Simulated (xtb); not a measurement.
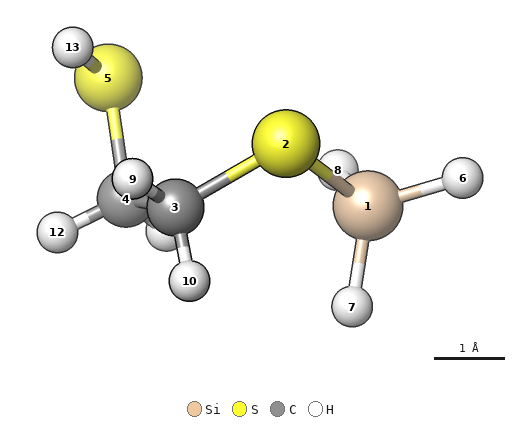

**Figure 1.** The input geometry (ball-and-stick view, seen at a tilt; atoms are numbered from 1 in the order of the input).

**Run report: C2H8S2Si, frequency calculation (part 1 of 2)**

System: C2H8S2Si, SMILES [SiH3]SCCS.
Method: GFN2-xTB (xtb 6.7.1).

The geometry was optimised with GFN2-xTB.

Input (mol.xyz)
```
13

Si    -1.580237     0.257028     1.515626
S      0.210329     1.286569     0.941617
C      0.429683     0.769408    -0.798564
C      0.590325    -0.723018    -1.002190
S      1.901334    -1.468556     0.026851
H     -1.992833     0.964216     2.711981
H     -2.511318     0.402282     0.399619
H     -1.285713    -1.150181     1.757847
H      1.321855     1.300682    -1.132000
H     -0.428973     1.128012    -1.368608
H     -0.318319    -1.259156    -0.727541
H      0.821720    -0.929471    -2.049478
H      2.842147    -0.577805    -0.275181
```

File detailed.inp
```
$hess
   step=0.05
$end
```

Run as:
```bash
xtb mol.xyz --chrg 0 --input detailed.inp --hess > mol.out 2> xtb.err
```

Output
```
* xtb version 6.7.1
   ID    Z sym.   atoms
    1   14 Si     1
    2   16 S      2, 5
    3    6 C      3, 4
    4    1 H      6-13

           -------------------------------------------------
          |                Calculation Setup                |
           -------------------------------------------------

          program call               : xtb mol.xyz --chrg 0 --input detailed.inp --hess
          coordinate file            : mol.xyz
          omp threads                :                     1

           -------------------------------------------------
          |                 G F N 2 - x T B                 |
           -------------------------------------------------

      * Hamiltonian:
        H0-scaling (s, p, d)           1.850000    2.230000    2.230000
        zeta-weighting                 0.500000
      * Dispersion:
        s8                             2.700000
        a1                             0.520000
        a2                             5.000000
        s9                             5.000000
      * Repulsion:
        kExp                           1.500000    1.000000
        rExp                           1.000000
      * Coulomb:
        alpha                          2.000000
        third order                    shell-resolved
        anisotropic                    true
        a3                             3.000000
        a5                             4.000000
        cn-shift                       1.200000
        cn-exp                         4.000000
        max-rad                        5.000000

          ...................................................
          :                      SETUP                      :
          :.................................................:
          :  # basis functions                  46          :
          :  # atomic orbitals                  43          :
          :  # shells                           21          :
          :  # electrons                        32          :
          :  max. iterations                   250          :
          :  Hamiltonian                  GFN2-xTB          :
          :  restarted?                      false          :
          :  GBSA solvation                  false          :
          :  PC potential                    false          :
          :  electronic temp.          300.0000000     K    :
          :  accuracy                    1.0000000          :
          :  -> integral cutoff          0.2500000E+02      :
          :  -> integral neglect         0.1000000E-07      :
          :  -> SCF convergence          0.1000000E-05 Eh   :
          :  -> wf. convergence          0.1000000E-03 e    :
          :  Broyden damping             0.4000000          :
          :  net charge                          0          :
          :  unpaired electrons                  0          :
          ...................................................

 iter      E             dE          RMSdq      gap      omega  full diag
   1    -16.6160651 -0.166161E+02  0.722E+00    5.16       0.0  T
   2    -16.7350807 -0.119016E+00  0.301E+00    4.00       1.0  T
   3    -16.7396561 -0.457542E-02  0.202E+00    4.35       1.0  T
   4    -16.7418437 -0.218763E-02  0.800E-01    4.21       1.0  T
   5    -16.7412639  0.579857E-03  0.513E-01    4.24       1.0  T
   6    -16.7419460 -0.682147E-03  0.121E-01    4.19       1.0  T
   7    -16.7419683 -0.223300E-04  0.473E-02    4.18       1.0  T
   8    -16.7419700 -0.161998E-05  0.119E-02    4.19       2.3  T
   9    -16.7419700 -0.230540E-07  0.856E-03    4.19       3.2  T
  10    -16.7419700 -0.386820E-07  0.254E-03    4.18      10.9  T
  11    -16.7419700 -0.189356E-07  0.103E-03    4.18      26.9  T
  12    -16.7419700  0.430493E-09  0.102E-03    4.19      27.3  T
  13    -16.7419700 -0.159728E-08  0.200E-04    4.18     138.5  T
  14    -16.7419700 -0.185203E-10  0.380E-05    4.18     729.0  T

   *** convergence criteria satisfied after 14 iterations ***

         #    Occupation            Energy/Eh            Energy/eV
      -------------------------------------------------------------
         1        2.0000           -0.7493959             -20.3921
       ...           ...                  ...                  ...
        10        2.0000           -0.4726377             -12.8611
        11        2.0000           -0.4588271             -12.4853
        12        2.0000           -0.4512293             -12.2786
        13        2.0000           -0.4468616             -12.1597
        14        2.0000           -0.4111337             -11.1875
        15        2.0000           -0.3743602             -10.1869
        16        2.0000           -0.3714410             -10.1074 (HOMO)
        17                         -0.2176472              -5.9225 (LUMO)
        18                         -0.2083982              -5.6708
        19                         -0.2026546              -5.5145
        20                         -0.1922269              -5.2308
        21                         -0.1789024              -4.8682
       ...                                ...                  ...
        43                          0.7141818              19.4339
      -------------------------------------------------------------
                  HL-Gap            0.1537938 Eh            4.1849 eV
             Fermi-level           -0.2945441 Eh           -8.0150 eV

 SCC (total)                   0 d,  0 h,  0 min,  0.032 sec
 SCC setup                      ...        0 min,  0.000 sec (  0.522%)
 Dispersion                     ...        0 min,  0.000 sec (  0.271%)
 classical contributions        ...        0 min,  0.000 sec (  0.094%)
 integral evaluation            ...        0 min,  0.007 sec ( 20.671%)
 iterations                     ...        0 min,  0.017 sec ( 53.290%)
 molecular gradient             ...        0 min,  0.008 sec ( 24.430%)
 printout                       ...        0 min,  0.000 sec (  0.655%)

         :::::::::::::::::::::::::::::::::::::::::::::::::::::
         ::                     SUMMARY                     ::
         :::::::::::::::::::::::::::::::::::::::::::::::::::::
         :: total energy             -16.599377311780 Eh    ::
         :: gradient norm              0.000037568839 Eh/a0 ::
         :: HOMO-LUMO gap              4.184943589499 eV    ::
         ::.................................................::
         :: SCC energy               -16.741949790930 Eh    ::
         :: -> isotropic ES            0.022888485372 Eh    ::
         :: -> anisotropic ES          0.002494467094 Eh    ::
         :: -> anisotropic XC          0.009489007795 Eh    ::
         :: -> dispersion             -0.010727798844 Eh    ::
         :: repulsion energy           0.142572479150 Eh    ::
         :: add. restraining           0.000000000000 Eh    ::
         :: total charge               0.000000000000 e     ::
         :::::::::::::::::::::::::::::::::::::::::::::::::::::

           -------------------------------------------------
          |                Numerical Hessian                |
           -------------------------------------------------
step length          :   0.05000
SCC accuracy         :   0.30000
Hessian scale factor :   1.00000
frozen atoms in %    :   0.00000    0
RMS gradient         :   0.00004
estimated CPU  time      0.02 min

writing file <hessian>.

 projected vibrational frequencies (cm⁻¹)
eigval :       -0.00    -0.00    -0.00     0.00     0.00     0.00
eigval :       30.74    91.94   126.73   148.10   171.16   247.18
eigval :      392.76   505.76   535.75   563.42   660.89   683.73
eigval :      740.15   772.61   790.64   797.06   841.66   963.03
eigval :     1050.50  1116.36  1153.15  1254.76  1264.00  1436.07
eigval :     1444.37  2284.96  2317.15  2390.07  2445.10  2959.17
eigval :     2962.50  2990.60  3004.16
           -------------------------------------------------
          |                Property Printout                |
           -------------------------------------------------

    * Orbital Energies and Occupations

         #    Occupation            Energy/Eh            Energy/eV
      -------------------------------------------------------------
         1        2.0000           -0.7493956             -20.3921
       ...           ...                  ...                  ...
         4        2.0000           -0.6435136             -17.5109
         5        2.0000           -0.5935893             -16.1524
         6        2.0000           -0.5396117             -14.6836
         7        2.0000           -0.5271947             -14.3457
         8        2.0000           -0.5120612             -13.9339
         9        2.0000           -0.4792611             -13.0414
        10        2.0000           -0.4726377             -12.8611
        11        2.0000           -0.4588271             -12.4853
        12        2.0000           -0.4512290             -12.2786
        13        2.0000           -0.4468614             -12.1597
        14        2.0000           -0.4111337             -11.1875
        15        2.0000           -0.3743603             -10.1869
        16        2.0000           -0.3714411             -10.1074 (HOMO)
        17                         -0.2176471              -5.9225 (LUMO)
        18                         -0.2083981              -5.6708
        19                         -0.2026544              -5.5145
        20                         -0.1922265              -5.2307
        21                         -0.1789022              -4.8682
        22                         -0.1218504              -3.3157
        23                         -0.0894552              -2.4342
        24                         -0.0739239              -2.0116
        25                         -0.0480213              -1.3067
        26                         -0.0260759              -0.7096
        27                         -0.0103597              -0.2819
       ...                                ...                  ...
        43                          0.7141821              19.4339
      -------------------------------------------------------------
                  HL-Gap            0.1537940 Eh            4.1849 eV
             Fermi-level           -0.2945441 Eh           -8.0150 eV

     #   Z          covCN         q      C6AA      α(0)
     1  14 Si       3.636     0.483    98.061    18.993
     2  16 S        1.869    -0.339   155.848    21.012
     3   6 C        3.816     0.002    20.529     6.449
     4   6 C        3.812     0.000    20.569     6.455
     5  16 S        1.921    -0.271   152.740    20.801
     6   1 H        0.922    -0.078     4.851     3.444
     7   1 H        0.919    -0.087     5.133     3.543
     8   1 H        0.920    -0.070     4.632     3.366
     9   1 H        0.925     0.056     2.244     2.343
    10   1 H        0.924     0.039     2.459     2.452
    11   1 H        0.925     0.050     2.315     2.379
    12   1 H        0.924     0.049     2.334     2.389
    13   1 H        0.923     0.165     1.294     1.779

 Mol. C6AA /au·bohr⁶  :       3299.555988
 Mol. C8AA /au·bohr⁸  :     124619.112852
 Mol. α(0) /au        :         95.405581

Wiberg/Mayer (AO) data.
largest (>0.10) Wiberg bond orders for each atom
```

The xtb run behind this (13 atoms in its input) took 1.9 s of wall time on one thread of Intel Xeon at 2.5 GHz (Skylake/Cascade Lake). The host was shared, so the time is rough.
